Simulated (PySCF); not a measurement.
# GaAs+ (quartet): EPR parameters

Wanted: EPR parameters for GaAs+ (quartet) (`[Ga+][As]`).

Programs: PySCF 2.14.0, with routines of our own; each step states its level. All values are computed. Atoms count from 0.

### Step 1. The system as given

2 atoms, charge 1, multiplicity 4; geometry from: GFN2-xTB.

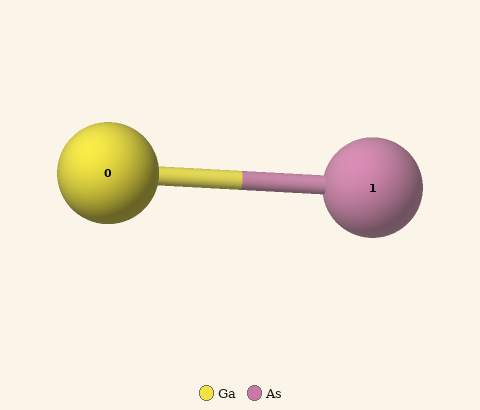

The starting geometry (gallium yellow, arsenic pink); sticks join atoms by distance alone.

### Step 2. Relaxing the molecule at PBE0-D3(BJ)/def2-SVP

Job settings and geometry (Å):

```
{"job": {"xc": "PBE0", "basis": "def2-SVP", "d3": "d3bj", "grid": 1, "maxiter": 30, "shake": 0.01, "kind": "geom"}, "charge": 1, "multiplicity": 4}
Ga     1.430490    -0.029690     0.002830
As    -1.413000     0.000870    -0.014950
```

On the command line:

```bash
OMP_NUM_THREADS=1 python heavy_run.py task.json out
```

One launch serves the whole session: the jobs run in the order shown.

The program printed:

```text
step   0  E = -4159.37435450  max force = 0.003906
step   1  E = -4159.37481444  max force = 0.001143
step   2  E = -4159.37487336  max force = 0.000803
step   3  E = -4159.37492213  max force = 0.000443
step   4  E = -4159.37492146  max force = 0.000432
optimisation converged
```

It took 10 s on 1 thread of Arm Neoverse V1, shared host; peak memory 0.3 GiB.

The steps of the relaxation:

| step | energy from step 0 (eV) | largest force component (eV/Å) |
| --- | --- | --- |
| 0 | 0.0000 | 0.2009 |
| 1 | -0.0125 | 0.0588 |
| 2 | -0.0141 | 0.0413 |
| 3 | -0.0154 | 0.0228 |
| 4 | -0.0154 | 0.0222 |

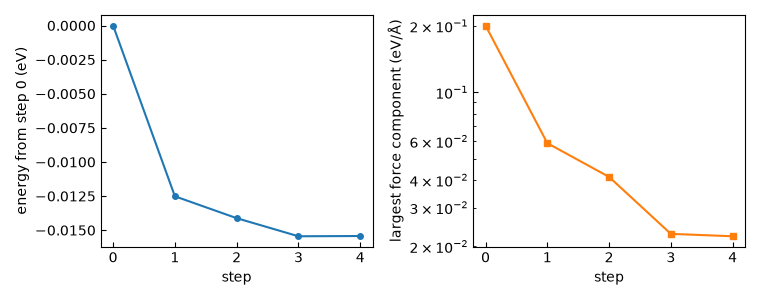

Energy and largest force along the relaxation.

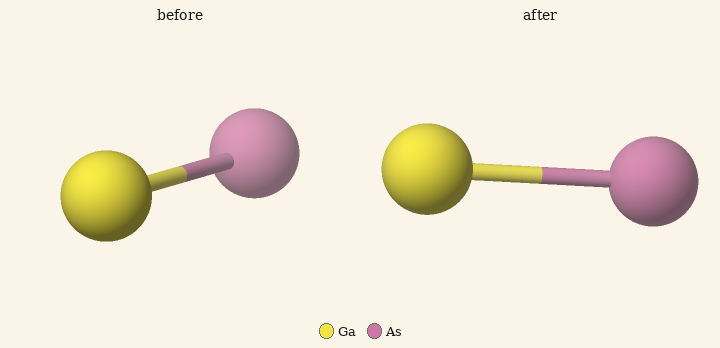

The geometry before (left) and after (right).

The bond:

| bond | before (Å) | after (Å) | change (Å) |
| --- | --- | --- | --- |
| Ga0–As1 | 2.844 | 2.715 | -0.128 |

The next job starts from the end point, and lists it.

| at the end point | value |
| --- | --- |
| point group (found at 0.08 Å tolerance) | Cinfv |
| rotational constants (GHz, main isotopes) | 1.909, 1.909 |
| ⟨S²⟩ | 3.757 |

### Step 3. EPR parameters: BP86/pcH-1 As:dyall-v2z Ga:dyall-v2z (BP86), spin–orbit

Job settings and geometry (Å):

```
{"job": {"kind": "hepr", "xc": "BP86", "basis": {"default": "pcH-1", "As": "dyall-v2z", "Ga": "dyall-v2z"}, "rel": "so"}, "charge": 1, "multiplicity": 4}
Ga     1.007016    -0.294429     0.870590
As    -0.989472     0.265592    -0.882712
```

With the program's defaults for keys left out, this is: BP86/pcH-1 As:dyall-v2z Ga:dyall-v2z EPR parameters from three collinear SCF solutions, X2C with spin-orbit coupling, screened-nuclear two-electron part, Gaussian nuclei, gas phase.

The program printed:

```text
spin-free SCF
coarse grid: 14752 points
cycle   1  E = -4204.9864755267  dE =  1.060e-01  |g| = 5.061e-01  |ddm| = 1.039e+00
cycle   2  E = -4204.8812031504  dE =  1.053e-01  |g| = 1.038e+00  |ddm| = 9.956e-01
cycle   3  E = -4205.0395711618  dE = -1.584e-01  |g| = 1.228e-01  |ddm| = 5.097e-01
cycle   4  E = -4205.0405042265  dE = -9.331e-04  |g| = 7.644e-02  |ddm| = 1.381e-01
cycle   5  E = -4205.0423284536  dE = -1.824e-03  |g| = 9.993e-03  |ddm| = 7.882e-02
cycle   6  E = -4205.0423471821  dE = -1.873e-05  |g| = 1.684e-03  |ddm| = 6.172e-03
cycle   7  E = -4205.0423490904  dE = -1.908e-06  |g| = 4.057e-04  |ddm| = 3.254e-03
final grid: 26368 points
cycle   8  E = -4205.0426322764  dE = -1.312e-07  |g| = 6.092e-04  |ddm| = 1.536e-03
cycle   9  E = -4205.0426319687  dE =  3.077e-07  |g| = 1.135e-03  |ddm| = 2.106e-03
cycle  10  E = -4205.0426324813  dE = -5.126e-07  |g| = 1.555e-04  |ddm| = 1.191e-03
cycle  11  E = -4205.0426324913  dE = -1.008e-08  |g| = 3.764e-05  |ddm| = 1.609e-04
cycle  12  E = -4205.0426324915  dE = -1.219e-10  |g| = 1.213e-05  |ddm| = 1.762e-05
converged SCF energy = -4205.0426324915
two-component SCF, magnetisation along principal axis 1
cycle   1  E = -4204.9666724941  dE = -4.205e+03  |FDS-SDF| = 2.161e+01
cycle   2  E = -4205.1308524795  dE = -1.642e-01  |FDS-SDF| = 7.170e-03
cycle   3  E = -4205.1308515469  dE =  9.326e-07  |FDS-SDF| = 3.874e-03
cycle   4  E = -4205.1308518838  dE = -3.369e-07  |FDS-SDF| = 3.156e-03
cycle   5  E = -4205.1308532893  dE = -1.406e-06  |FDS-SDF| = 5.358e-04
cycle   6  E = -4205.1308533074  dE = -1.803e-08  |FDS-SDF| = 6.536e-05
converged, E = -4205.1308533074
two-component SCF, magnetisation along principal axis 2
cycle   1  E = -4204.9666724941  dE = -4.205e+03  |FDS-SDF| = 2.161e+01
cycle   2  E = -4205.1309800531  dE = -1.643e-01  |FDS-SDF| = 7.149e-03
cycle   3  E = -4205.1309796829  dE =  3.702e-07  |FDS-SDF| = 3.632e-03
cycle   4  E = -4205.1309798738  dE = -1.908e-07  |FDS-SDF| = 2.848e-03
cycle   5  E = -4205.1309806979  dE = -8.241e-07  |FDS-SDF| = 3.068e-04
cycle   6  E = -4205.1309807112  dE = -1.335e-08  |FDS-SDF| = 8.644e-05
converged, E = -4205.1309807112
two-component SCF, magnetisation along principal axis 3
cycle   1  E = -4204.9666724941  dE = -4.205e+03  |FDS-SDF| = 2.161e+01
cycle   2  E = -4205.1309800568  dE = -1.643e-01  |FDS-SDF| = 7.149e-03
cycle   3  E = -4205.1309796865  dE =  3.703e-07  |FDS-SDF| = 3.632e-03
cycle   4  E = -4205.1309798774  dE = -1.909e-07  |FDS-SDF| = 2.848e-03
cycle   5  E = -4205.1309807015  dE = -8.241e-07  |FDS-SDF| = 3.068e-04
cycle   6  E = -4205.1309807149  dE = -1.338e-08  |FDS-SDF| = 8.644e-05
converged, E = -4205.1309807149

g tensor 1.97359 1.97359 1.99735   isotropic 1.98151

Hyperfine (MHz)
atom isotope      a_iso        A1        A2        A3
  0   69Ga      257.46     231.04     231.04     310.29
  1   75As     -126.95    -179.33    -100.77    -100.76

Field gradients (au) and densities at the nuclei (bohr^-3)
atom        Vxx        Vyy        Vzz        centre      nuclear mean
  0 Ga     0.5609     0.5612    -1.1221      26115.758      26093.210
  1 As    -0.2727    -0.2736     0.5462      32820.334      32782.840
without picture change
  0 Ga                          -1.1536                     39499.794
  1 As                           0.5617                     51432.240
```

Run time: 12 s. Hardware: 1 thread of Arm Neoverse V1, shared host; peak memory 0.42 GiB.

In short:

| quantity | value |
| --- | --- |
| g(iso) | 1.9815 |

Mulliken spin populations:

| atom | value (e) |
| --- | --- |
| Ga0 | 0.41 |
| As1 | 2.59 |

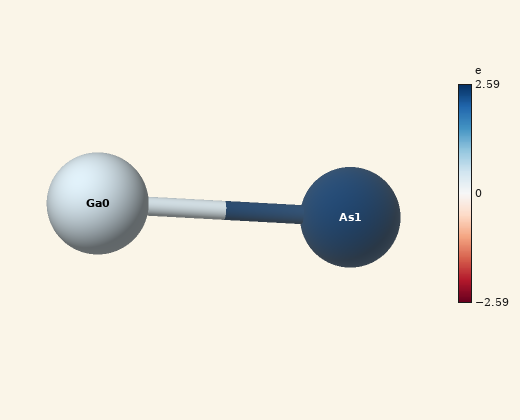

Mulliken spin populations, as colours on the atoms.

### Step 4. EPR parameters: PBE/pcH-1 As:dyall-v2z Ga:dyall-v2z (PBE), spin–orbit

Job settings and geometry (Å):

```
{"job": {"kind": "hepr", "xc": "PBE", "basis": {"default": "pcH-1", "As": "dyall-v2z", "Ga": "dyall-v2z"}, "rel": "so"}, "charge": 1, "multiplicity": 4}
Ga     1.007016    -0.294429     0.870590
As    -0.989472     0.265592    -0.882712
```

Method: PBE/pcH-1 As:dyall-v2z Ga:dyall-v2z EPR parameters from three collinear SCF solutions, X2C with spin-orbit coupling, screened-nuclear two-electron part, Gaussian nuclei, gas phase.

The program printed:

```text
spin-free SCF
coarse grid: 14752 points
cycle   1  E = -4203.7921246071  dE =  1.010e-01  |g| = 5.512e-01  |ddm| = 1.039e+00
cycle   2  E = -4203.6888496166  dE =  1.033e-01  |g| = 1.046e+00  |ddm| = 9.987e-01
cycle   3  E = -4203.8468803335  dE = -1.580e-01  |g| = 1.103e-01  |ddm| = 5.193e-01
cycle   4  E = -4203.8470150127  dE = -1.347e-04  |g| = 9.854e-02  |ddm| = 1.560e-01
cycle   5  E = -4203.8493229353  dE = -2.308e-03  |g| = 1.690e-02  |ddm| = 8.932e-02
cycle   6  E = -4203.8493883636  dE = -6.543e-05  |g| = 1.236e-03  |ddm| = 1.378e-02
cycle   7  E = -4203.8493890988  dE = -7.352e-07  |g| = 5.026e-04  |ddm| = 1.973e-03
final grid: 26368 points
cycle   8  E = -4203.8497361535  dE = -3.039e-07  |g| = 9.901e-04  |ddm| = 1.328e-03
cycle   9  E = -4203.8497360850  dE =  6.846e-08  |g| = 7.088e-04  |ddm| = 1.364e-03
cycle  10  E = -4203.8497362975  dE = -2.125e-07  |g| = 3.109e-04  |ddm| = 1.048e-03
cycle  11  E = -4203.8497363335  dE = -3.598e-08  |g| = 1.293e-04  |ddm| = 4.192e-04
cycle  12  E = -4203.8497363397  dE = -6.128e-09  |g| = 2.119e-05  |ddm| = 1.296e-04
converged SCF energy = -4203.8497363397
two-component SCF, magnetisation along principal axis 1
cycle   1  E = -4203.7738196045  dE = -4.204e+03  |FDS-SDF| = 2.160e+01
cycle   2  E = -4203.9378321327  dE = -1.640e-01  |FDS-SDF| = 7.126e-03
cycle   3  E = -4203.9378313594  dE =  7.733e-07  |FDS-SDF| = 3.665e-03
cycle   4  E = -4203.9378315848  dE = -2.254e-07  |FDS-SDF| = 3.051e-03
cycle   5  E = -4203.9378328459  dE = -1.261e-06  |FDS-SDF| = 4.847e-04
cycle   6  E = -4203.9378328606  dE = -1.464e-08  |FDS-SDF| = 6.836e-05
converged, E = -4203.9378328606
two-component SCF, magnetisation along principal axis 2
cycle   1  E = -4203.7738196046  dE = -4.204e+03  |FDS-SDF| = 2.160e+01
cycle   2  E = -4203.9379486154  dE = -1.641e-01  |FDS-SDF| = 7.108e-03
cycle   3  E = -4203.9379483012  dE =  3.142e-07  |FDS-SDF| = 3.445e-03
cycle   4  E = -4203.9379484330  dE = -1.319e-07  |FDS-SDF| = 2.758e-03
cycle   5  E = -4203.9379491856  dE = -7.526e-07  |FDS-SDF| = 2.827e-04
cycle   6  E = -4203.9379491967  dE = -1.103e-08  |FDS-SDF| = 8.892e-05
converged, E = -4203.9379491967
two-component SCF, magnetisation along principal axis 3
cycle   1  E = -4203.7738196046  dE = -4.204e+03  |FDS-SDF| = 2.160e+01
cycle   2  E = -4203.9379486187  dE = -1.641e-01  |FDS-SDF| = 7.108e-03
cycle   3  E = -4203.9379483045  dE =  3.143e-07  |FDS-SDF| = 3.445e-03
cycle   4  E = -4203.9379484363  dE = -1.319e-07  |FDS-SDF| = 2.758e-03
cycle   5  E = -4203.9379491889  dE = -7.525e-07  |FDS-SDF| = 2.827e-04
cycle   6  E = -4203.9379491999  dE = -1.102e-08  |FDS-SDF| = 8.892e-05
converged, E = -4203.9379491999

g tensor 1.97537 1.97537 1.99808   isotropic 1.98294

Hyperfine (MHz)
atom isotope      a_iso        A1        A2        A3
  0   69Ga      252.26     226.34     226.34     304.12
  1   75As     -144.15    -195.55    -118.45    -118.44

Field gradients (au) and densities at the nuclei (bohr^-3)
atom        Vxx        Vyy        Vzz        centre      nuclear mean
  0 Ga     0.5602     0.5605    -1.1206      26098.511      26076.041
  1 As    -0.2833    -0.2841     0.5674      32795.587      32758.285
without picture change
  0 Ga                          -1.1522                     39470.580
  1 As                           0.5834                     51388.383
```

Wall time 12 s (1 thread of Arm Neoverse V1, shared host); peak memory 0.42 GiB.

From this job:

| quantity | value |
| --- | --- |
| g(iso) | 1.9829 |

### Step 5. EPR parameters: B3LYP/pcH-1 As:dyall-v2z Ga:dyall-v2z (B3LYP), spin–orbit

Job settings and geometry (Å):

```
{"job": {"kind": "hepr", "xc": "B3LYP", "basis": {"default": "pcH-1", "As": "dyall-v2z", "Ga": "dyall-v2z"}, "rel": "so"}, "charge": 1, "multiplicity": 4}
Ga     1.007016    -0.294429     0.870590
As    -0.989472     0.265592    -0.882712
```

With the program's defaults for keys left out, this is: B3LYP/pcH-1 As:dyall-v2z Ga:dyall-v2z EPR parameters from three collinear SCF solutions, X2C with spin-orbit coupling, screened-nuclear two-electron part, Gaussian nuclei, gas phase.

The program printed:

```text
spin-free SCF
coarse grid: 14752 points
cycle   1  E = -4204.4786816213  dE =  5.785e-02  |g| = 3.784e-01  |ddm| = 1.019e+00
cycle   2  E = -4204.4638107243  dE =  1.487e-02  |g| = 6.617e-01  |ddm| = 7.612e-01
cycle   3  E = -4204.5171409317  dE = -5.333e-02  |g| = 6.103e-02  |ddm| = 2.255e-01
cycle   4  E = -4204.5179991760  dE = -8.582e-04  |g| = 3.048e-02  |ddm| = 6.488e-02
cycle   5  E = -4204.5180818313  dE = -8.266e-05  |g| = 7.448e-03  |ddm| = 1.148e-02
cycle   6  E = -4204.5180953814  dE = -1.355e-05  |g| = 1.140e-03  |ddm| = 7.998e-03
cycle   7  E = -4204.5180962266  dE = -8.453e-07  |g| = 4.485e-04  |ddm| = 1.933e-03
final grid: 26368 points
cycle   8  E = -4204.5183016025  dE = -1.643e-07  |g| = 5.749e-04  |ddm| = 1.438e-03
cycle   9  E = -4204.5183015572  dE =  4.534e-08  |g| = 8.256e-04  |ddm| = 1.317e-03
cycle  10  E = -4204.5183017377  dE = -1.805e-07  |g| = 9.926e-05  |ddm| = 6.398e-04
cycle  11  E = -4204.5183017408  dE = -3.047e-09  |g| = 2.142e-05  |ddm| = 8.429e-05
converged SCF energy = -4204.5183017408
two-component SCF, magnetisation along principal axis 1
cycle   1  E = -4204.4424308527  dE = -4.204e+03  |FDS-SDF| = 2.159e+01
cycle   2  E = -4204.6061550870  dE = -1.637e-01  |FDS-SDF| = 8.240e-02
cycle   3  E = -4204.6063692441  dE = -2.142e-04  |FDS-SDF| = 4.642e-03
cycle   4  E = -4204.6064256093  dE = -5.637e-05  |FDS-SDF| = 3.170e-03
cycle   5  E = -4204.6064423767  dE = -1.677e-05  |FDS-SDF| = 2.197e-03
cycle   6  E = -4204.6064616518  dE = -1.928e-05  |FDS-SDF| = 9.183e-04
cycle   7  E = -4204.6064636353  dE = -1.984e-06  |FDS-SDF| = 5.853e-04
cycle   8  E = -4204.6064642690  dE = -6.337e-07  |FDS-SDF| = 1.654e-04
cycle   9  E = -4204.6064644286  dE = -1.596e-07  |FDS-SDF| = 6.031e-05
cycle  10  E = -4204.6064644439  dE = -1.534e-08  |FDS-SDF| = 1.721e-05
converged, E = -4204.6064644439
two-component SCF, magnetisation along principal axis 2
cycle   1  E = -4204.4424308528  dE = -4.204e+03  |FDS-SDF| = 2.159e+01
cycle   2  E = -4204.6062396500  dE = -1.638e-01  |FDS-SDF| = 8.250e-02
cycle   3  E = -4204.6064912616  dE = -2.516e-04  |FDS-SDF| = 5.010e-03
cycle   4  E = -4204.6065614251  dE = -7.016e-05  |FDS-SDF| = 3.368e-03
cycle   5  E = -4204.6065829776  dE = -2.155e-05  |FDS-SDF| = 2.464e-03
cycle   6  E = -4204.6066059159  dE = -2.294e-05  |FDS-SDF| = 9.819e-04
cycle   7  E = -4204.6066081058  dE = -2.190e-06  |FDS-SDF| = 6.104e-04
cycle   8  E = -4204.6066089417  dE = -8.359e-07  |FDS-SDF| = 2.071e-04
cycle   9  E = -4204.6066092338  dE = -2.921e-07  |FDS-SDF| = 7.620e-05
cycle  10  E = -4204.6066092628  dE = -2.900e-08  |FDS-SDF| = 2.055e-05
converged, E = -4204.6066092628
two-component SCF, magnetisation along principal axis 3
cycle   1  E = -4204.4424308527  dE = -4.204e+03  |FDS-SDF| = 2.159e+01
cycle   2  E = -4204.6062396520  dE = -1.638e-01  |FDS-SDF| = 8.250e-02
cycle   3  E = -4204.6064912642  dE = -2.516e-04  |FDS-SDF| = 5.010e-03
cycle   4  E = -4204.6065614279  dE = -7.016e-05  |FDS-SDF| = 3.368e-03
cycle   5  E = -4204.6065829803  dE = -2.155e-05  |FDS-SDF| = 2.464e-03
cycle   6  E = -4204.6066059185  dE = -2.294e-05  |FDS-SDF| = 9.819e-04
cycle   7  E = -4204.6066081084  dE = -2.190e-06  |FDS-SDF| = 6.104e-04
cycle   8  E = -4204.6066089442  dE = -8.358e-07  |FDS-SDF| = 2.071e-04
cycle   9  E = -4204.6066092363  dE = -2.920e-07  |FDS-SDF| = 7.620e-05
cycle  10  E = -4204.6066092653  dE = -2.906e-08  |FDS-SDF| = 2.055e-05
converged, E = -4204.6066092653

g tensor 1.97150 1.97151 1.99577   isotropic 1.97959

Hyperfine (MHz)
atom isotope      a_iso        A1        A2        A3
  0   69Ga      241.93     215.80     215.80     294.18
  1   75As      -84.81    -142.98     -55.73     -55.72

Field gradients (au) and densities at the nuclei (bohr^-3)
atom        Vxx        Vyy        Vzz        centre      nuclear mean
  0 Ga     0.5657     0.5660    -1.1316      26075.594      26053.165
  1 As    -0.3128    -0.3135     0.6263      32770.805      32733.499
without picture change
  0 Ga                          -1.1631                     39430.728
  1 As                           0.6444                     51344.463
```

Run time: 53 s. Hardware: 1 thread of Arm Neoverse V1, shared host; peak memory 0.68 GiB.

In short:

| quantity | value |
| --- | --- |
| g(iso) | 1.9796 |

### Step 6. EPR parameters: BHandHLYP/pcH-1 As:dyall-v2z Ga:dyall-v2z (BHandHLYP), spin–orbit

Job settings and geometry (Å):

```
{"job": {"kind": "hepr", "xc": "BHandHLYP", "basis": {"default": "pcH-1", "As": "dyall-v2z", "Ga": "dyall-v2z"}, "rel": "so"}, "charge": 1, "multiplicity": 4}
Ga     1.007016    -0.294429     0.870590
As    -0.989472     0.265592    -0.882712
```

Method: BHandHLYP/pcH-1 As:dyall-v2z Ga:dyall-v2z EPR parameters from three collinear SCF solutions, X2C with spin-orbit coupling, screened-nuclear two-electron part, Gaussian nuclei, gas phase.

The program printed:

```text
spin-free SCF
coarse grid: 14752 points
cycle   1  E = -4204.3074165064  dE = -3.873e-03  |g| = 2.610e-01  |ddm| = 1.004e+00
cycle   2  E = -4204.3258651738  dE = -1.845e-02  |g| = 3.453e-01  |ddm| = 5.974e-01
cycle   3  E = -4204.3395060724  dE = -1.364e-02  |g| = 2.971e-02  |ddm| = 9.365e-02
cycle   4  E = -4204.3401060099  dE = -5.999e-04  |g| = 1.620e-02  |ddm| = 4.746e-02
cycle   5  E = -4204.3402015098  dE = -9.550e-05  |g| = 6.725e-03  |ddm| = 1.642e-02
cycle   6  E = -4204.3402244546  dE = -2.294e-05  |g| = 1.587e-03  |ddm| = 1.018e-02
cycle   7  E = -4204.3402275697  dE = -3.115e-06  |g| = 5.814e-04  |ddm| = 3.437e-03
final grid: 26368 points
cycle   8  E = -4204.3403666559  dE = -4.052e-07  |g| = 5.606e-04  |ddm| = 1.251e-03
cycle   9  E = -4204.3403667310  dE = -7.511e-08  |g| = 5.982e-04  |ddm| = 5.322e-04
cycle  10  E = -4204.3403667700  dE = -3.897e-08  |g| = 6.542e-05  |ddm| = 1.867e-04
cycle  11  E = -4204.3403667815  dE = -1.155e-08  |g| = 6.032e-05  |ddm| = 2.351e-04
cycle  12  E = -4204.3403667836  dE = -2.130e-09  |g| = 1.194e-05  |ddm| = 9.542e-05
converged SCF energy = -4204.3403667836
two-component SCF, magnetisation along principal axis 1
cycle   1  E = -4204.2646607790  dE = -4.204e+03  |FDS-SDF| = 2.156e+01
cycle   2  E = -4204.4274177605  dE = -1.628e-01  |FDS-SDF| = 1.987e-01
cycle   3  E = -4204.4279192060  dE = -5.014e-04  |FDS-SDF| = 1.248e-02
cycle   4  E = -4204.4280155775  dE = -9.637e-05  |FDS-SDF| = 5.014e-03
cycle   5  E = -4204.4280793168  dE = -6.374e-05  |FDS-SDF| = 3.884e-03
cycle   6  E = -4204.4281138033  dE = -3.449e-05  |FDS-SDF| = 2.820e-03
cycle   7  E = -4204.4281567142  dE = -4.291e-05  |FDS-SDF| = 1.288e-03
cycle   8  E = -4204.4281607343  dE = -4.020e-06  |FDS-SDF| = 9.034e-04
cycle   9  E = -4204.4281643676  dE = -3.633e-06  |FDS-SDF| = 5.703e-04
cycle  10  E = -4204.4281666069  dE = -2.239e-06  |FDS-SDF| = 2.783e-04
cycle  11  E = -4204.4281671353  dE = -5.284e-07  |FDS-SDF| = 1.284e-04
cycle  12  E = -4204.4281672241  dE = -8.882e-08  |FDS-SDF| = 5.255e-05
cycle  13  E = -4204.4281672317  dE = -7.583e-09  |FDS-SDF| = 2.113e-05
converged, E = -4204.4281672317
two-component SCF, magnetisation along principal axis 2
cycle   1  E = -4204.2646607791  dE = -4.204e+03  |FDS-SDF| = 2.156e+01
cycle   2  E = -4204.4274553018  dE = -1.628e-01  |FDS-SDF| = 1.987e-01
cycle   3  E = -4204.4279907631  dE = -5.355e-04  |FDS-SDF| = 1.289e-02
cycle   4  E = -4204.4281100451  dE = -1.193e-04  |FDS-SDF| = 5.536e-03
cycle   5  E = -4204.4281927355  dE = -8.269e-05  |FDS-SDF| = 4.249e-03
cycle   6  E = -4204.4282382209  dE = -4.549e-05  |FDS-SDF| = 3.069e-03
cycle   7  E = -4204.4282889838  dE = -5.076e-05  |FDS-SDF| = 1.371e-03
cycle   8  E = -4204.4282934842  dE = -4.500e-06  |FDS-SDF| = 9.862e-04
cycle   9  E = -4204.4282978929  dE = -4.409e-06  |FDS-SDF| = 6.376e-04
cycle  10  E = -4204.4283007344  dE = -2.841e-06  |FDS-SDF| = 3.562e-04
cycle  11  E = -4204.4283016717  dE = -9.373e-07  |FDS-SDF| = 1.781e-04
cycle  12  E = -4204.4283018633  dE = -1.916e-07  |FDS-SDF| = 7.622e-05
cycle  13  E = -4204.4283018819  dE = -1.868e-08  |FDS-SDF| = 3.101e-05
converged, E = -4204.4283018819
two-component SCF, magnetisation along principal axis 3
cycle   1  E = -4204.2646607789  dE = -4.204e+03  |FDS-SDF| = 2.156e+01
cycle   2  E = -4204.4274553024  dE = -1.628e-01  |FDS-SDF| = 1.987e-01
cycle   3  E = -4204.4279907643  dE = -5.355e-04  |FDS-SDF| = 1.289e-02
cycle   4  E = -4204.4281100468  dE = -1.193e-04  |FDS-SDF| = 5.536e-03
cycle   5  E = -4204.4281927373  dE = -8.269e-05  |FDS-SDF| = 4.249e-03
cycle   6  E = -4204.4282382229  dE = -4.549e-05  |FDS-SDF| = 3.069e-03
cycle   7  E = -4204.4282889855  dE = -5.076e-05  |FDS-SDF| = 1.371e-03
cycle   8  E = -4204.4282934858  dE = -4.500e-06  |FDS-SDF| = 9.862e-04
cycle   9  E = -4204.4282978944  dE = -4.409e-06  |FDS-SDF| = 6.376e-04
cycle  10  E = -4204.4283007358  dE = -2.841e-06  |FDS-SDF| = 3.562e-04
cycle  11  E = -4204.4283016731  dE = -9.373e-07  |FDS-SDF| = 1.781e-04
cycle  12  E = -4204.4283018647  dE = -1.916e-07  |FDS-SDF| = 7.622e-05
cycle  13  E = -4204.4283018833  dE = -1.863e-08  |FDS-SDF| = 3.101e-05
converged, E = -4204.4283018833

g tensor 1.97481 1.97481 1.99622   isotropic 1.98194

Hyperfine (MHz)
atom isotope      a_iso        A1        A2        A3
  0   69Ga      201.35     176.51     176.51     251.05
  1   75As      -75.91    -139.71     -44.01     -44.00

Field gradients (au) and densities at the nuclei (bohr^-3)
atom        Vxx        Vyy        Vzz        centre      nuclear mean
  0 Ga     0.5731     0.5733    -1.1464      26059.920      26037.573
  1 As    -0.3599    -0.3603     0.7203      32750.476      32713.300
without picture change
  0 Ga                          -1.1783                     39400.439
  1 As                           0.7413                     51304.568
```

Wall time 69 s (1 thread of Arm Neoverse V1, shared host); peak memory 0.69 GiB.

Key values:

| quantity | value |
| --- | --- |
| g(iso) | 1.9819 |

### Step 7. What came out

| quantity | value |
| --- | --- |
| point group | Cinfv |
| rotational constants (main isotopes) | 1.91, 1.91 GHz |
| g(iso) (step 3, BP86/pcH-1 As:dyall-v2z Ga:dyall-v2z (BP86), spin–orbit) | 1.9815 |
| a(iso) (step 3, BP86/pcH-1 As:dyall-v2z Ga:dyall-v2z (BP86), spin–orbit) | 69Ga Ga0 257.5, 75As As1 -127.0 MHz |
| g(iso) (step 4, PBE/pcH-1 As:dyall-v2z Ga:dyall-v2z (PBE), spin–orbit) | 1.9829 |
| a(iso) (step 4, PBE/pcH-1 As:dyall-v2z Ga:dyall-v2z (PBE), spin–orbit) | 69Ga Ga0 252.3, 75As As1 -144.2 MHz |
| g(iso) (step 5, B3LYP/pcH-1 As:dyall-v2z Ga:dyall-v2z (B3LYP), spin–orbit) | 1.9796 |
| a(iso) (step 5, B3LYP/pcH-1 As:dyall-v2z Ga:dyall-v2z (B3LYP), spin–orbit) | 69Ga Ga0 241.9, 75As As1 -84.8 MHz |
| g(iso) (step 6, BHandHLYP/pcH-1 As:dyall-v2z Ga:dyall-v2z (BHandHLYP), spin–orbit) | 1.9819 |
| a(iso) (step 6, BHandHLYP/pcH-1 As:dyall-v2z Ga:dyall-v2z (BHandHLYP), spin–orbit) | 69Ga Ga0 201.3, 75As As1 -75.9 MHz |

The optimisation took 4 steps and gained 0.015 eV; among the close pairs (by a distance rule), Ga0–As1 changed most, from 2.844 to 2.715 Å.
